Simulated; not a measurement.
# Molecular dynamics of CH8OSi (part 1 of 3)

- system: CH8OSi
- method: RHF/def2-SVP

It belongs to a series of runs on one base structure; here: dynamics from the highest image of the converged band.

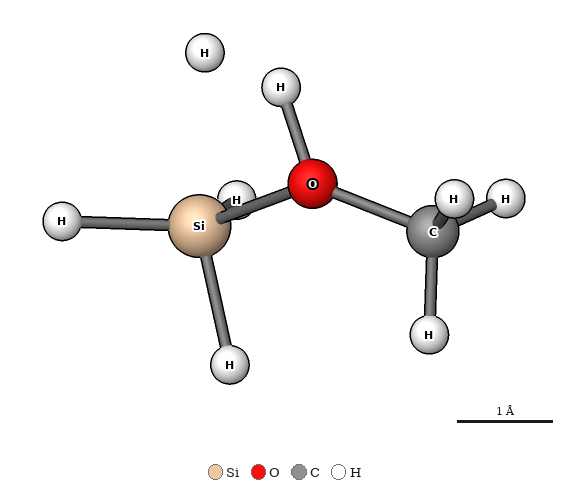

*The structure as given in the input (ball-and-stick view, seen at a tilt).*

Bond lengths as drawn: C–H 1.09 Å, C–O 1.41 Å, H–O 1.11 Å, H–Si 1.48 to 1.50 Å and O–Si 1.82 Å.

The input:
```yaml
crystal:
  periodic: [false, false, false]
  atoms:
    - { symbol: Si, position_ang: [0.078805, -0.044512, 0.065691] }
    - { symbol: O, position_ang: [-0.045119, -0.507269, 1.823468] }
    - { symbol: C, position_ang: [-1.066416, -0.388319, 2.792812] }
    - { symbol: H, position_ang: [-1.831862, -1.147008, 2.634875] }
    - { symbol: H, position_ang: [-0.62668, -0.508506, 3.779545] }
    - { symbol: H, position_ang: [-1.511052, 0.599968, 2.711826] }
    - { symbol: H, position_ang: [1.355577, 0.48319, -0.452126] }
    - { symbol: H, position_ang: [-0.727435, 1.202803, 0.29785] }
    - { symbol: H, position_ang: [-0.757251, -0.796542, -0.89357] }
    - { symbol: H, position_ang: [0.951146, -1.634766, 0.421416] }
    - { symbol: H, position_ang: [0.505288, -1.391036, 1.434616] }
basis:
  gaussian: { orbitals: def2-SVP }
hamiltonian:
  xc: hf
md:
  timestep: 0.5
  n_steps: 200
  ensemble: nve
  temperature: 300.0
  initial_velocities: maxwell_boltzmann
  seed: 3721
```

Run on 1 thread of Arm Neoverse V2, 24 GiB of memory available, shared host.

Run as:
```bash
dft run input.yaml --threads 1 --pin off --max-ram 2048MiB --backend cpu --events-out ev --progress --plain --runs-dir out
```

The program's output:
```
Engine: dft, aarch64-unknown-linux-gnu
Functional definition: HF
  exchange = exact_x
  correlation = 0
919 factors; integrals over basis functions are off by at most 3.7e-4 eV
mean field evaluation 1: about -11046.8706 eV, gradient 2.3e1 eV
mean field evaluation 2: about -11046.9267 eV, gradient 2.3e1 eV
mean field evaluation 4: about -11048.4723 eV, gradient 3.7e0 eV
mean field evaluation 8: about -11048.5103 eV, gradient 1.2e-1 eV
mean field -11048.51040201 eV, -406.0252683246 hartree, gradient 1.5e-5 eV, S^2 0.000000; 0 other end points of the search recorded, 0 dependent functions left out
the calculation of the forces begins
reference -11048.51040201 eV, -406.0252683246 hartree; 18, 18 occupied and 68, 68 virtual orbitals, 919 factors
md step     0: t =     0.00 fs  T =   300.0 K  F+E_penalty+E_count = -11048.51040201 eV  E_kin = 0.349002 eV  conserved = -11048.16140001 eV  (32 SCF iters)
these checks for a lower state are left out or cut short: starts, cluster_reference, orbital_swaps, neighbouring_geometries, increment
919 factors; integrals over basis functions are off by at most 3.8e-4 eV
mean field evaluation 16: about -11048.5032 eV, gradient 2.1e-4 eV
mean field -11048.50324527 eV, -406.0250053191 hartree, gradient 1.5e-5 eV, S^2 0.000000; 0 other end points of the search recorded, 0 dependent functions left out
the calculation of the forces begins
reference -11048.50324527 eV, -406.0250053191 hartree; 18, 18 occupied and 68, 68 virtual orbitals, 919 factors
md step     1: t =     0.50 fs  T =   293.9 K  F+E_penalty+E_count = -11048.50324527 eV  E_kin = 0.341904 eV  conserved = -11048.16134177 eV  (31 SCF iters)
[... from here on the SCF iterations and repeated set-up lines of each step are left out, up to the last step ...]
md step     2: t =     1.00 fs  T =   276.2 K  F+E_penalty+E_count = -11048.48246103 eV  E_kin = 0.321330 eV  conserved = -11048.16113065 eV  (32 SCF iters)
md step     3: t =     1.50 fs  T =   249.9 K  F+E_penalty+E_count = -11048.45149538 eV  E_kin = 0.290692 eV  conserved = -11048.16080354 eV  (32 SCF iters)
md step     4: t =     2.00 fs  T =   219.4 K  F+E_penalty+E_count = -11048.41561210 eV  E_kin = 0.255187 eV  conserved = -11048.16042482 eV  (32 SCF iters)
md step     5: t =     2.50 fs  T =   189.8 K  F+E_penalty+E_count = -11048.38086948 eV  E_kin = 0.220798 eV  conserved = -11048.16007150 eV  (32 SCF iters)
md step     6: t =     3.00 fs  T =   166.0 K  F+E_penalty+E_count = -11048.35291186 eV  E_kin = 0.193100 eV  conserved = -11048.15981176 eV  (31 SCF iters)
md step     7: t =     3.50 fs  T =   151.5 K  F+E_penalty+E_count = -11048.33590835 eV  E_kin = 0.176223 eV  conserved = -11048.15968493 eV  (32 SCF iters)
md step     8: t =     4.00 fs  T =   148.1 K  F+E_penalty+E_count = -11048.33194302 eV  E_kin = 0.172251 eV  conserved = -11048.15969152 eV  (31 SCF iters)
md step     9: t =     4.50 fs  T =   155.8 K  F+E_penalty+E_count = -11048.34099772 eV  E_kin = 0.181198 eV  conserved = -11048.15979943 eV  (31 SCF iters)
md step    10: t =     5.00 fs  T =   173.2 K  F+E_penalty+E_count = -11048.36144127 eV  E_kin = 0.201481 eV  conserved = -11048.15996049 eV  (32 SCF iters)
md step    11: t =     5.50 fs  T =   198.3 K  F+E_penalty+E_count = -11048.39077515 eV  E_kin = 0.230646 eV  conserved = -11048.16012939 eV  (32 SCF iters)
md step    12: t =     6.00 fs  T =   228.7 K  F+E_penalty+E_count = -11048.42634991 eV  E_kin = 0.266074 eV  conserved = -11048.16027573 eV  (32 SCF iters)
md step    13: t =     6.50 fs  T =   262.6 K  F+E_penalty+E_count = -11048.46585677 eV  E_kin = 0.305469 eV  conserved = -11048.16038796 eV  (30 SCF iters)
md step    14: t =     7.00 fs  T =   298.3 K  F+E_penalty+E_count = -11048.50753512 eV  E_kin = 0.347067 eV  conserved = -11048.16046852 eV  (30 SCF iters)
md step    15: t =     7.50 fs  T =   334.9 K  F+E_penalty+E_count = -11048.55015867 eV  E_kin = 0.389632 eV  conserved = -11048.16052627 eV  (30 SCF iters)
md step    16: t =     8.00 fs  T =   371.6 K  F+E_penalty+E_count = -11048.59291603 eV  E_kin = 0.432347 eV  conserved = -11048.16056889 eV  (30 SCF iters)
md step    17: t =     8.50 fs  T =   408.0 K  F+E_penalty+E_count = -11048.63529582 eV  E_kin = 0.474697 eV  conserved = -11048.16059854 eV  (30 SCF iters)
md step    18: t =     9.00 fs  T =   443.9 K  F+E_penalty+E_count = -11048.67703547 eV  E_kin = 0.516422 eV  conserved = -11048.16061356 eV  (30 SCF iters)
md step    19: t =     9.50 fs  T =   479.2 K  F+E_penalty+E_count = -11048.71812532 eV  E_kin = 0.557511 eV  conserved = -11048.16061428 eV  (30 SCF iters)
md step    20: t =    10.00 fs  T =   514.2 K  F+E_penalty+E_count = -11048.75880251 eV  E_kin = 0.598199 eV  conserved = -11048.16060367 eV  (33 SCF iters)
md step    21: t =    10.50 fs  T =   549.2 K  F+E_penalty+E_count = -11048.79947671 eV  E_kin = 0.638883 eV  conserved = -11048.16059417 eV  (30 SCF iters)
md step    22: t =    11.00 fs  T =   584.5 K  F+E_penalty+E_count = -11048.84053181 eV  E_kin = 0.679928 eV  conserved = -11048.16060414 eV  (29 SCF iters)
md step    23: t =    11.50 fs  T =   620.1 K  F+E_penalty+E_count = -11048.88203542 eV  E_kin = 0.721383 eV  conserved = -11048.16065229 eV  (29 SCF iters)
md step    24: t =    12.00 fs  T =   655.6 K  F+E_penalty+E_count = -11048.92344640 eV  E_kin = 0.762698 eV  conserved = -11048.16074867 eV  (29 SCF iters)
md step    25: t =    12.50 fs  T =   689.9 K  F+E_penalty+E_count = -11048.96345783 eV  E_kin = 0.802571 eV  conserved = -11048.16088707 eV  (29 SCF iters)
md step    26: t =    13.00 fs  T =   721.2 K  F+E_penalty+E_count = -11049.00009184 eV  E_kin = 0.839049 eV  conserved = -11048.16104271 eV  (29 SCF iters)
md step    27: t =    13.50 fs  T =   747.8 K  F+E_penalty+E_count = -11049.03107853 eV  E_kin = 0.869899 eV  conserved = -11048.16117907 eV  (29 SCF iters)
md step    28: t =    14.00 fs  T =   767.8 K  F+E_penalty+E_count = -11049.05442396 eV  E_kin = 0.893167 eV  conserved = -11048.16125692 eV  (29 SCF iters)
md step    29: t =    14.50 fs  T =   780.3 K  F+E_penalty+E_count = -11049.06899827 eV  E_kin = 0.907747 eV  conserved = -11048.16125122 eV  (29 SCF iters)
md step    30: t =    15.00 fs  T =   785.5 K  F+E_penalty+E_count = -11049.07493794 eV  E_kin = 0.913783 eV  conserved = -11048.16115496 eV  (29 SCF iters)
md step    31: t =    15.50 fs  T =   784.6 K  F+E_penalty+E_count = -11049.07375542 eV  E_kin = 0.912773 eV  conserved = -11048.16098239 eV  (29 SCF iters)
md step    32: t =    16.00 fs  T =   780.0 K  F+E_penalty+E_count = -11049.06812655 eV  E_kin = 0.907362 eV  conserved = -11048.16076454 eV  (29 SCF iters)
md step    33: t =    16.50 fs  T =   774.4 K  F+E_penalty+E_count = -11049.06142132 eV  E_kin = 0.900880 eV  conserved = -11048.16054160 eV  (29 SCF iters)
md step    34: t =    17.00 fs  T =   770.8 K  F+E_penalty+E_count = -11049.05708966 eV  E_kin = 0.896736 eV  conserved = -11048.16035350 eV  (29 SCF iters)
md step    35: t =    17.50 fs  T =   771.7 K  F+E_penalty+E_count = -11049.05803281 eV  E_kin = 0.897797 eV  conserved = -11048.16023535 eV  (30 SCF iters)
md step    36: t =    18.00 fs  T =   778.7 K  F+E_penalty+E_count = -11049.06606846 eV  E_kin = 0.905860 eV  conserved = -11048.16020853 eV  (31 SCF iters)
md step    37: t =    18.50 fs  T =   792.0 K  F+E_penalty+E_count = -11049.08159687 eV  E_kin = 0.921319 eV  conserved = -11048.16027800 eV  (31 SCF iters)
md step    38: t =    19.00 fs  T =   810.7 K  F+E_penalty+E_count = -11049.10352577 eV  E_kin = 0.943096 eV  conserved = -11048.16042960 eV  (31 SCF iters)
md step    39: t =    19.50 fs  T =   832.8 K  F+E_penalty+E_count = -11049.12948408 eV  E_kin = 0.968851 eV  conserved = -11048.16063302 eV  (31 SCF iters)
md step    40: t =    20.00 fs  T =   855.7 K  F+E_penalty+E_count = -11049.15629467 eV  E_kin = 0.995448 eV  conserved = -11048.16084647 eV  (31 SCF iters)
md step    41: t =    20.50 fs  T =   876.4 K  F+E_penalty+E_count = -11049.18062340 eV  E_kin = 1.019597 eV  conserved = -11048.16102676 eV  (31 SCF iters)
md step    42: t =    21.00 fs  T =   892.7 K  F+E_penalty+E_count = -11049.19965179 eV  E_kin = 1.038510 eV  conserved = -11048.16114151 eV  (31 SCF iters)
md step    43: t =    21.50 fs  T =   902.9 K  F+E_penalty+E_count = -11049.21158699 eV  E_kin = 1.050410 eV  conserved = -11048.16117727 eV  (32 SCF iters)
md step    44: t =    22.00 fs  T =   906.6 K  F+E_penalty+E_count = -11049.21586810 eV  E_kin = 1.054724 eV  conserved = -11048.16114381 eV  (31 SCF iters)
md step    45: t =    22.50 fs  T =   904.3 K  F+E_penalty+E_count = -11049.21303470 eV  E_kin = 1.051972 eV  conserved = -11048.16106275 eV  (31 SCF iters)
md step    46: t =    23.00 fs  T =   896.9 K  F+E_penalty+E_count = -11049.20439236 eV  E_kin = 1.043438 eV  conserved = -11048.16095425 eV  (31 SCF iters)
md step    47: t =    23.50 fs  T =   886.1 K  F+E_penalty+E_count = -11049.19168187 eV  E_kin = 1.030852 eV  conserved = -11048.16083022 eV  (31 SCF iters)
md step    48: t =    24.00 fs  T =   873.5 K  F+E_penalty+E_count = -11049.17690435 eV  E_kin = 1.016217 eV  conserved = -11048.16068769 eV  (32 SCF iters)
md step    49: t =    24.50 fs  T =   861.2 K  F+E_penalty+E_count = -11049.16234264 eV  E_kin = 1.001823 eV  conserved = -11048.16051928 eV  (31 SCF iters)
md step    50: t =    25.00 fs  T =   851.3 K  F+E_penalty+E_count = -11049.15064999 eV  E_kin = 0.990322 eV  conserved = -11048.16032750 eV  (32 SCF iters)
md step    51: t =    25.50 fs  T =   846.4 K  F+E_penalty+E_count = -11049.14481844 eV  E_kin = 0.984689 eV  conserved = -11048.16012914 eV  (31 SCF iters)
md step    52: t =    26.00 fs  T =   849.2 K  F+E_penalty+E_count = -11049.14791209 eV  E_kin = 0.987954 eV  conserved = -11048.15995790 eV  (31 SCF iters)
md step    53: t =    26.50 fs  T =   861.9 K  F+E_penalty+E_count = -11049.16255421 eV  E_kin = 1.002699 eV  conserved = -11048.15985471 eV  (31 SCF iters)
md step    54: t =    27.00 fs  T =   885.8 K  F+E_penalty+E_count = -11049.19030131 eV  E_kin = 1.030447 eV  conserved = -11048.15985460 eV  (32 SCF iters)
md step    55: t =    27.50 fs  T =   920.7 K  F+E_penalty+E_count = -11049.23110550 eV  E_kin = 1.071133 eV  conserved = -11048.15997296 eV  (32 SCF iters)
md step    56: t =    28.00 fs  T =   965.2 K  F+E_penalty+E_count = -11049.28307185 eV  E_kin = 1.122874 eV  conserved = -11048.16019774 eV  (31 SCF iters)
md step    57: t =    28.50 fs  T =  1016.2 K  F+E_penalty+E_count = -11049.34264402 eV  E_kin = 1.182156 eV  conserved = -11048.16048793 eV  (32 SCF iters)
md step    58: t =    29.00 fs  T =  1069.7 K  F+E_penalty+E_count = -11049.40523689 eV  E_kin = 1.244454 eV  conserved = -11048.16078332 eV  (32 SCF iters)
md step    59: t =    29.50 fs  T =  1121.9 K  F+E_penalty+E_count = -11049.46618219 eV  E_kin = 1.305163 eV  conserved = -11048.16101950 eV  (30 SCF iters)
md step    60: t =    30.00 fs  T =  1169.6 K  F+E_penalty+E_count = -11049.52174043 eV  E_kin = 1.360595 eV  conserved = -11048.16114588 eV  (31 SCF iters)
md step    61: t =    30.50 fs  T =  1211.0 K  F+E_penalty+E_count = -11049.56988887 eV  E_kin = 1.408747 eV  conserved = -11048.16114205 eV  (30 SCF iters)
md step    62: t =    31.00 fs  T =  1246.1 K  F+E_penalty+E_count = -11049.61064553 eV  E_kin = 1.449623 eV  conserved = -11048.16102216 eV  (31 SCF iters)
md step    63: t =    31.50 fs  T =  1276.5 K  F+E_penalty+E_count = -11049.64583783 eV  E_kin = 1.485005 eV  conserved = -11048.16083273 eV  (31 SCF iters)
md step    64: t =    32.00 fs  T =  1304.6 K  F+E_penalty+E_count = -11049.67838107 eV  E_kin = 1.517744 eV  conserved = -11048.16063689 eV  (33 SCF iters)
md step    65: t =    32.50 fs  T =  1333.1 K  F+E_penalty+E_count = -11049.71130011 eV  E_kin = 1.550807 eV  conserved = -11048.16049349 eV  (31 SCF iters)
md step    66: t =    33.00 fs  T =  1363.6 K  F+E_penalty+E_count = -11049.74681378 eV  E_kin = 1.586374 eV  conserved = -11048.16044001 eV  (32 SCF iters)
md step    67: t =    33.50 fs  T =  1397.1 K  F+E_penalty+E_count = -11049.78576552 eV  E_kin = 1.625290 eV  conserved = -11048.16047535 eV  (32 SCF iters)
md step    68: t =    34.00 fs  T =  1432.9 K  F+E_penalty+E_count = -11049.82758226 eV  E_kin = 1.667008 eV  conserved = -11048.16057431 eV  (32 SCF iters)
md step    69: t =    34.50 fs  T =  1469.9 K  F+E_penalty+E_count = -11049.87067211 eV  E_kin = 1.709977 eV  conserved = -11048.16069539 eV  (32 SCF iters)
md step    70: t =    35.00 fs  T =  1506.2 K  F+E_penalty+E_count = -11049.91306142 eV  E_kin = 1.752260 eV  conserved = -11048.16080119 eV  (31 SCF iters)
md step    71: t =    35.50 fs  T =  1540.5 K  F+E_penalty+E_count = -11049.95298143 eV  E_kin = 1.792111 eV  conserved = -11048.16087014 eV  (31 SCF iters)
md step    72: t =    36.00 fs  T =  1571.6 K  F+E_penalty+E_count = -11049.98921881 eV  E_kin = 1.828319 eV  conserved = -11048.16089955 eV  (31 SCF iters)
md step    73: t =    36.50 fs  T =  1599.1 K  F+E_penalty+E_count = -11050.02119095 eV  E_kin = 1.860294 eV  conserved = -11048.16089701 eV  (32 SCF iters)
md step    74: t =    37.00 fs  T =  1622.9 K  F+E_penalty+E_count = -11050.04884497 eV  E_kin = 1.887972 eV  conserved = -11048.16087317 eV  (32 SCF iters)
md step    75: t =    37.50 fs  T =  1643.3 K  F+E_penalty+E_count = -11050.07249945 eV  E_kin = 1.911664 eV  conserved = -11048.16083570 eV  (32 SCF iters)
md step    76: t =    38.00 fs  T =  1660.7 K  F+E_penalty+E_count = -11050.09270995 eV  E_kin = 1.931923 eV  conserved = -11048.16078715 eV  (31 SCF iters)
md step    77: t =    38.50 fs  T =  1675.7 K  F+E_penalty+E_count = -11050.11018749 eV  E_kin = 1.949452 eV  conserved = -11048.16073500 eV  (32 SCF iters)
md step    78: t =    39.00 fs  T =  1689.1 K  F+E_penalty+E_count = -11050.12572370 eV  E_kin = 1.965045 eV  conserved = -11048.16067851 eV  (32 SCF iters)
md step    79: t =    39.50 fs  T =  1701.6 K  F+E_penalty+E_count = -11050.14015445 eV  E_kin = 1.979534 eV  conserved = -11048.16062084 eV  (31 SCF iters)
md step    80: t =    40.00 fs  T =  1713.8 K  F+E_penalty+E_count = -11050.15430702 eV  E_kin = 1.993741 eV  conserved = -11048.16056588 eV  (32 SCF iters)
md step    81: t =    40.50 fs  T =  1726.4 K  F+E_penalty+E_count = -11050.16893524 eV  E_kin = 2.008414 eV  conserved = -11048.16052099 eV  (32 SCF iters)
md step    82: t =    41.00 fs  T =  1739.9 K  F+E_penalty+E_count = -11050.18461653 eV  E_kin = 2.024121 eV  conserved = -11048.16049593 eV  (32 SCF iters)
md step    83: t =    41.50 fs  T =  1754.5 K  F+E_penalty+E_count = -11050.20161531 eV  E_kin = 2.041114 eV  conserved = -11048.16050106 eV  (31 SCF iters)
md step    84: t =    42.00 fs  T =  1770.1 K  F+E_penalty+E_count = -11050.21974172 eV  E_kin = 2.059199 eV  conserved = -11048.16054258 eV  (31 SCF iters)
md step    85: t =    42.50 fs  T =  1785.9 K  F+E_penalty+E_count = -11050.23826651 eV  E_kin = 2.077647 eV  conserved = -11048.16061932 eV  (33 SCF iters)
md step    86: t =    43.00 fs  T =  1801.0 K  F+E_penalty+E_count = -11050.25595118 eV  E_kin = 2.095233 eV  conserved = -11048.16071859 eV  (31 SCF iters)
md step    87: t =    43.50 fs  T =  1814.1 K  F+E_penalty+E_count = -11050.27124119 eV  E_kin = 2.110425 eV  conserved = -11048.16081625 eV  (32 SCF iters)
md step    88: t =    44.00 fs  T =  1823.8 K  F+E_penalty+E_count = -11050.28262587 eV  E_kin = 2.121745 eV  conserved = -11048.16088076 eV  (32 SCF iters)
md step    89: t =    44.50 fs  T =  1829.4 K  F+E_penalty+E_count = -11050.28911149 eV  E_kin = 2.128230 eV  conserved = -11048.16088178 eV  (31 SCF iters)
md step    90: t =    45.00 fs  T =  1830.8 K  F+E_penalty+E_count = -11050.29068011 eV  E_kin = 2.129878 eV  conserved = -11048.16080172 eV  (31 SCF iters)
md step    91: t =    45.50 fs  T =  1829.1 K  F+E_penalty+E_count = -11050.28855528 eV  E_kin = 2.127908 eV  conserved = -11048.16064706 eV  (32 SCF iters)
md step    92: t =    46.00 fs  T =  1826.3 K  F+E_penalty+E_count = -11050.28511009 eV  E_kin = 2.124659 eV  conserved = -11048.16045068 eV  (31 SCF iters)
md step    93: t =    46.50 fs  T =  1825.0 K  F+E_penalty+E_count = -11050.28337417 eV  E_kin = 2.123112 eV  conserved = -11048.16026230 eV  (31 SCF iters)
md step    94: t =    47.00 fs  T =  1827.6 K  F+E_penalty+E_count = -11050.28626967 eV  E_kin = 2.126137 eV  conserved = -11048.16013309 eV  (31 SCF iters)
md step    95: t =    47.50 fs  T =  1835.9 K  F+E_penalty+E_count = -11050.29582719 eV  E_kin = 2.135731 eV  conserved = -11048.16009659 eV  (32 SCF iters)
md step    96: t =    48.00 fs  T =  1850.3 K  F+E_penalty+E_count = -11050.31265686 eV  E_kin = 2.152498 eV  conserved = -11048.16015933 eV  (31 SCF iters)
md step    97: t =    48.50 fs  T =  1870.1 K  F+E_penalty+E_count = -11050.33583472 eV  E_kin = 2.175535 eV  conserved = -11048.16029991 eV  (32 SCF iters)
md step    98: t =    49.00 fs  T =  1893.5 K  F+E_penalty+E_count = -11050.36321259 eV  E_kin = 2.202733 eV  conserved = -11048.16047928 eV  (31 SCF iters)
md step    99: t =    49.50 fs  T =  1918.1 K  F+E_penalty+E_count = -11050.39201010 eV  E_kin = 2.231355 eV  conserved = -11048.16065464 eV  (32 SCF iters)
md step   100: t =    50.00 fs  T =  1941.6 K  F+E_penalty+E_count = -11050.41947779 eV  E_kin = 2.258685 eV  conserved = -11048.16079314 eV  (32 SCF iters)
md step   101: t =    50.50 fs  T =  1962.1 K  F+E_penalty+E_count = -11050.44341777 eV  E_kin = 2.282542 eV  conserved = -11048.16087558 eV  (31 SCF iters)
md step   102: t =    51.00 fs  T =  1978.4 K  F+E_penalty+E_count = -11050.46245409 eV  E_kin = 2.301542 eV  conserved = -11048.16091181 eV  (31 SCF iters)
md step   103: t =    51.50 fs  T =  1990.0 K  F+E_penalty+E_count = -11050.47598805 eV  E_kin = 2.315076 eV  conserved = -11048.16091246 eV  (32 SCF iters)
md step   104: t =    52.00 fs  T =  1996.9 K  F+E_penalty+E_count = -11050.48401786 eV  E_kin = 2.323128 eV  conserved = -11048.16089030 eV  (32 SCF iters)
md step   105: t =    52.50 fs  T =  1999.5 K  F+E_penalty+E_count = -11050.48694371 eV  E_kin = 2.326094 eV  conserved = -11048.16084990 eV  (31 SCF iters)
md step   106: t =    53.00 fs  T =  1998.3 K  F+E_penalty+E_count = -11050.48549820 eV  E_kin = 2.324712 eV  conserved = -11048.16078649 eV  (34 SCF iters)
```
